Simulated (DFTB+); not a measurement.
## Geometry relaxation, with input and output: C$_{2}$H$_{4}$AlBFN

The run: geometry relaxation of C$_{2}$H$_{4}$AlBFN. Method and program: GFN1-xTB, R-SCC, dispersion built in (DFTB+ 25.1).

The geometry comes from this level: GFN2-xTB.

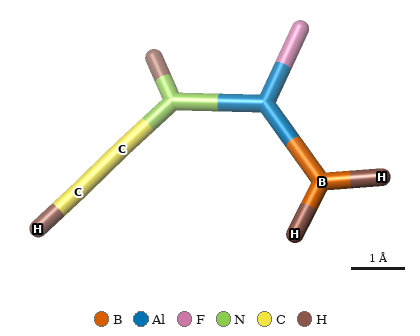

*The starting structure (stick view, seen at a tilt). Sticks mark near contacts.*

### Input file (dftb_in.hsd)
```
# GFN1-XTB geometry optimisation
Geometry = GenFormat {
  <<< "mol.gen"
}
Driver = gDIIS {
  MovedAtoms = 1:-1
  MaxForceComponent = 0.001
  MaxSteps = 100
  AppendGeometries = Yes
}
Hamiltonian = xTB {
  Method = "GFN1-xTB"
}
Analysis = {
  PrintForces = Yes
}
Options = {
  WriteResultsTag = Yes
}
ParserOptions = {
  ParserVersion = 14
}
```

### File mol.gen
```
10 C
B Al F N C H
   1  1     -0.351720     -2.007850      1.118960
   2  2      1.032770     -0.686340      0.365750
   3  3      2.674570     -0.911830      0.460890
   4  4      0.749900      0.883580     -0.498230
   5  5     -0.388270      1.517390     -0.830970
   6  5     -1.419730      2.055600     -1.124610
   7  6     -1.504790     -1.814440      1.019300
   8  6     -0.047620     -2.998050      1.672870
   9  6      1.563730      1.416240     -0.806350
  10  6     -2.308830      2.545690     -1.377610
```

Hardware: 1 thread of AMD EPYC (Zen 5), 32 GiB of memory available, shared host.

Command:
```bash
dftb+ > run.log
```

### What the program printed
```
|  DFTB+ development version (commit: a23bfb2)

Reading input file 'dftb_in.hsd'
Parser version: 14

--------------------------------------------------------------------------------
WARNING!
-> This driver is deprecated and will be removed in future versions.
Please use the GeometryOptimisation driver instead.
Path: dftbplusinput/Driver/gDIIS
Line: 5-10 (File: dftb_in.hsd)

Processed input in HSD format written to 'dftb_pin.hsd'

Starting initialization...
--------------------------------------------------------------------------------
OpenMP threads:              1
Chosen random seed:          261182917
Current stacksize:           unlimited
Mode:                        Modified gDIIS relaxation
WARNING!
-> This geometry optimisation method requires force related energies for accurate minimisation.
Self consistent charges:     Yes
SCC-tolerance:                 0.100000E-04
Max. scc iterations:                    100
Shell resolved Hubbard:      Yes
Spin polarisation:           No
Nr. of up electrons:            15.000000
Nr. of down electrons:          15.000000
Periodic boundaries:         No
Electronic solver:           Relatively robust
Mixer:                       Broyden mixer
Mixing parameter:                  0.200000
Nr. of chrg. vec. in memory:            100
Max. SCC-cycles:                        100
Nr. of moved atoms:                      10
Max. nr. of geometry steps:             100
Force tolerance:               0.100000E-02
tblite library version:      0.3.0
-> parametrization:          GFN1-xTB
-> repulsion:                Yes
-> dispersion:               Yes
-> halogen bonding:          Yes
-> electrostatics:           Yes
   -> isotropic:             Yes
   -> anisotropic:           No
   -> third-order:           Yes
Electronic temperature:              0.950045E-03 H      0.258520E-01 eV
Initial charges:             Set automatically (system chrg:   0.000E+00)
Included shells:             B:  s, p
                            Al:  s, p, d
                             F:  s, p
                             N:  s, p
                             C:  s, p
                             H:  s, s2
Extra options:
                             Mulliken analysis
Force type                   original

--------------------------------------------------------------------------------

***  Geometry step: 0

 iSCC Total electronic   Diff electronic      SCC error
    1   -0.17472541E+02    0.00000000E+00    0.13906348E+01
    2   -0.17538697E+02   -0.17472541E+02    0.99336907E+00
    3   -0.16861020E+02   -0.66156670E-01    0.18984329E+01
    4   -0.16587910E+02    0.67767743E+00    0.22631966E+01
    5   -0.17533138E+02    0.27311015E+00    0.33157267E+00
    6   -0.17544613E+02   -0.94522869E+00    0.43746593E+00
    7   -0.17541164E+02   -0.11474419E-01    0.52457370E+00
    8   -0.17553108E+02    0.34492430E-02    0.46052456E+00
    9   -0.17567632E+02   -0.11943886E-01    0.34891578E+00
   10   -0.17570386E+02   -0.14524160E-01    0.31694605E+00
   11   -0.17580803E+02   -0.27547006E-02    0.17828809E+00
   12   -0.17580819E+02   -0.10416863E-01    0.17664906E+00
   13   -0.17584957E+02   -0.15968989E-04    0.72538786E-01
   14   -0.17585615E+02   -0.41378050E-02    0.36516458E-01
   15   -0.17585705E+02   -0.65803404E-03    0.28469006E-01
   16   -0.17585833E+02   -0.90143651E-04    0.24616477E-02
   17   -0.17585833E+02   -0.12765888E-03    0.29722687E-02
   18   -0.17585835E+02   -0.34254988E-06    0.72698209E-03
   19   -0.17585835E+02   -0.15484398E-05    0.20264647E-03
   20   -0.17585835E+02   -0.56481785E-07    0.26132111E-03
   21   -0.17585835E+02    0.11820163E-08    0.22757532E-03
   22   -0.17585835E+02   -0.49424926E-08    0.34149898E-04
   23   -0.17585835E+02   -0.10119120E-07    0.18858935E-04
   24   -0.17585835E+02   -0.20294522E-09    0.93753313E-06

Total Energy:                      -17.3663137191 H         -472.5614 eV
Extrapolated to 0K:                -17.3663137203 H         -472.5614 eV
Total Mermin free energy:          -17.3663137215 H         -472.5614 eV
Force related energy:              -17.3663137215 H         -472.5614 eV

Maximal force component:             0.111301E-01
Averaged force norm:                 0.907816E-02

--------------------------------------------------------------------------------

***  Geometry step: 1

 iSCC Total electronic   Diff electronic      SCC error
    1   -0.17592001E+02    0.00000000E+00    0.11192279E-01
    2   -0.17592015E+02   -0.61665732E-02    0.40835842E-02
    3   -0.17592018E+02   -0.13918671E-04    0.19752762E-02
    4   -0.17592018E+02   -0.25223370E-05    0.72474782E-03
    5   -0.17592018E+02   -0.20682990E-06    0.13560982E-03
    6   -0.17592018E+02   -0.26523441E-07    0.70477234E-04
    7   -0.17592018E+02   -0.45173394E-08    0.32917674E-04
    8   -0.17592018E+02   -0.17472246E-09    0.26174919E-05

Total Energy:                      -17.3650405610 H         -472.5268 eV
Extrapolated to 0K:                -17.3650405614 H         -472.5268 eV
Total Mermin free energy:          -17.3650405618 H         -472.5268 eV
Force related energy:              -17.3650405618 H         -472.5268 eV

Maximal force component:             0.348329E-01
Averaged force norm:                 0.195299E-01

--------------------------------------------------------------------------------

***  Geometry step: 2

 iSCC Total electronic   Diff electronic      SCC error
    1   -0.17583312E+02    0.00000000E+00    0.19346666E-01
    2   -0.17583352E+02    0.87056276E-02    0.69982532E-02
    3   -0.17583358E+02   -0.39843058E-04    0.18497185E-02
    4   -0.17583359E+02   -0.58992102E-05    0.57601250E-03
    5   -0.17583359E+02   -0.55692340E-06    0.18253112E-03
    6   -0.17583359E+02   -0.23296419E-07    0.66388950E-04
    7   -0.17583359E+02   -0.55982241E-08    0.37580672E-04
    8   -0.17583359E+02   -0.48787996E-09    0.40842112E-05

Total Energy:                      -17.3661482199 H         -472.5569 eV
Extrapolated to 0K:                -17.3661482215 H         -472.5569 eV
Total Mermin free energy:          -17.3661482232 H         -472.5569 eV
Force related energy:              -17.3661482232 H         -472.5569 eV

Maximal force component:             0.107512E-01
Averaged force norm:                 0.989886E-02

--------------------------------------------------------------------------------

***  Geometry step: 3

 iSCC Total electronic   Diff electronic      SCC error
    1   -0.17581417E+02    0.00000000E+00    0.97195773E-02
    2   -0.17581421E+02    0.19415985E-02    0.60144906E-02
    3   -0.17581421E+02   -0.34045236E-05    0.22330947E-02
    4   -0.17581421E+02   -0.67851877E-06    0.37140884E-03
    5   -0.17581421E+02   -0.11315484E-06    0.21038949E-03
    6   -0.17581421E+02   -0.46278345E-07    0.71771899E-04
    7   -0.17581421E+02   -0.52402029E-08    0.28372570E-04
    8   -0.17581421E+02   -0.49439208E-09    0.42333015E-05

Total Energy:                      -17.3669674730 H         -472.5792 eV
Extrapolated to 0K:                -17.3669674766 H         -472.5792 eV
Total Mermin free energy:          -17.3669674803 H         -472.5792 eV
Force related energy:              -17.3669674803 H         -472.5792 eV

Maximal force component:             0.442985E-02
Averaged force norm:                 0.322678E-02

--------------------------------------------------------------------------------

***  Geometry step: 4

 iSCC Total electronic   Diff electronic      SCC error
    1   -0.17579994E+02    0.00000000E+00    0.67872262E-02
    2   -0.17579998E+02    0.14269308E-02    0.27313164E-02
    3   -0.17579998E+02   -0.33270180E-05    0.12759398E-02
    4   -0.17579998E+02   -0.48535628E-06    0.31079489E-03
    5   -0.17579998E+02   -0.91076586E-08    0.93483104E-04
    6   -0.17579998E+02   -0.27625020E-07    0.26225083E-04
    7   -0.17579998E+02   -0.27386449E-08    0.11437502E-04
    8   -0.17579998E+02   -0.12459367E-09    0.24544049E-05

Total Energy:                      -17.3670731934 H         -472.5821 eV
Extrapolated to 0K:                -17.3670731964 H         -472.5821 eV
Total Mermin free energy:          -17.3670731995 H         -472.5821 eV
Force related energy:              -17.3670731995 H         -472.5821 eV

Maximal force component:             0.368571E-02
Averaged force norm:                 0.215009E-02

Geometry converged

--------------------------------------------------------------------------------
--------------------------------------------------------------------------------
SCC                                    +       0.02 ( 63.0%)       0.08 ( 85.9%)
--------------------------------------------------------------------------------
Missing                                +       0.01 ( 37.0%)       0.01 ( 14.1%)
Total                                  =       0.04 (100.0%)       0.09 (100.0%)
--------------------------------------------------------------------------------
```

### Trajectory as extended XYZ (Å, eV, eV/Å), 5 frames, from step=0 to step=4
```
10
Properties=species:S:1:pos:R:3 step=0 energy=-472.56147
B    -0.3517   -2.0078    1.1190
Al    1.0328   -0.6863    0.3658
F     2.6746   -0.9118    0.4609
N     0.7499    0.8836   -0.4982
C    -0.3883    1.5174   -0.8310
C    -1.4197    2.0556   -1.1246
H    -1.5048   -1.8144    1.0193
H    -0.0476   -2.9981    1.6729
H     1.5637    1.4162   -0.8064
H    -2.3088    2.5457   -1.3776
10
Properties=species:S:1:pos:R:3 step=1 energy=-472.52683
B    -0.3571   -2.0121    1.1214
Al    1.0365   -0.6827    0.3637
F     2.6733   -0.9115    0.4607
N     0.7470    0.8800   -0.4963
C    -0.3945    1.5210   -0.8328
C    -1.4169    2.0546   -1.1241
H    -1.4995   -1.8155    1.0198
H    -0.0491   -2.9936    1.6704
H     1.5654    1.4163   -0.8064
H    -2.3052    2.5435   -1.3765
10
Properties=species:S:1:pos:R:3 step=2 energy=-472.55697
B    -0.3529   -2.0088    1.1195
Al    1.0337   -0.6854    0.3652
F     2.6744   -0.9117    0.4608
N     0.7486    0.8834   -0.4981
C    -0.3858    1.5162   -0.8302
C    -1.4225    2.0573   -1.1256
H    -1.5035   -1.8148    1.0195
H    -0.0481   -2.9969    1.6722
H     1.5637    1.4158   -0.8061
H    -2.3075    2.5449   -1.3772
10
Properties=species:S:1:pos:R:3 step=3 energy=-472.57926
B    -0.3432   -2.0010    1.1151
Al    1.0270   -0.6920    0.3690
F     2.6768   -0.9122    0.4610
N     0.7549    0.8894   -0.5015
C    -0.3829    1.5140   -0.8293
C    -1.4190    2.0546   -1.1240
H    -1.5130   -1.8130    1.0185
H    -0.0455   -3.0047    1.6766
H     1.5605    1.4152   -0.8057
H    -2.3156    2.5496   -1.3797
10
Properties=species:S:1:pos:R:3 step=4 energy=-472.58214
B    -0.3412   -1.9995    1.1142
Al    1.0251   -0.6935    0.3699
F     2.6769   -0.9126    0.4613
N     0.7568    0.8873   -0.5003
C    -0.3842    1.5147   -0.8299
C    -1.4199    2.0544   -1.1237
H    -1.5161   -1.8120    1.0180
H    -0.0440   -3.0077    1.6783
H     1.5632    1.4186   -0.8076
H    -2.3166    2.5503   -1.3800
```

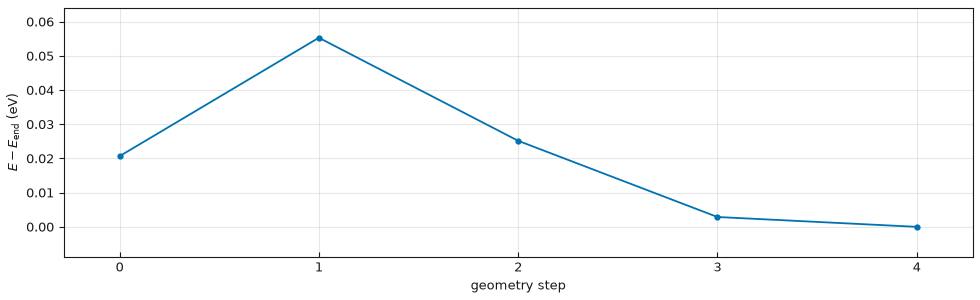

*Progress of the relaxation, step by step (steps are counted from 0).*

After 4 geometry steps the energy has fallen by 0.021 eV. B1 moves most after the best rigid fit: 0.014 Å. By element the largest moves are B 0.014 Å, H 0.012 Å, Al 0.011 Å, N 0.008 Å, C 0.005 Å, F 0.002 Å. Among the contacts that change: B1–Al2 2.057 → 2.031 Å, B1–H7 1.173 → 1.194 Å, Al2–N4 1.814 → 1.824 Å, C6–H10 1.046 → 1.056 Å. (Atoms are counted from 1 in the order of the input.)

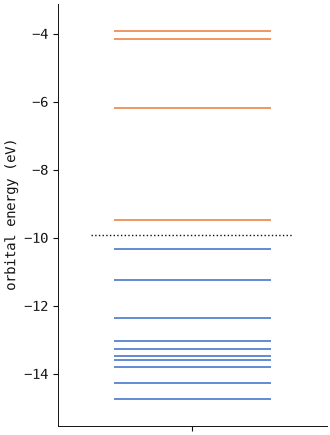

*Orbital energies near the frontier; the dotted line parts filled from empty levels, and levels within 0.02 eV of each other stand side by side.*

Highest filled −10.33 eV, lowest empty −9.49 eV, 0.84 eV apart.

### Key numbers

```csv
quantity,value
outcome,converged
Mermin free energy,−17.367073 hartree
basis functions,37
largest force,0.201 eV/Å
HOMO,−10.33 eV
LUMO,−9.49 eV
dipole moment,2.13 D
peak memory,0.073 GiB
```

Settings noted for this run: optimiser.

Time and hardware: the DFTB+ run behind this (10 atoms in its input) took 0.12 s of wall time on one thread of AMD EPYC 9R45 (Zen 5). The machine was shared, so the time is rough.
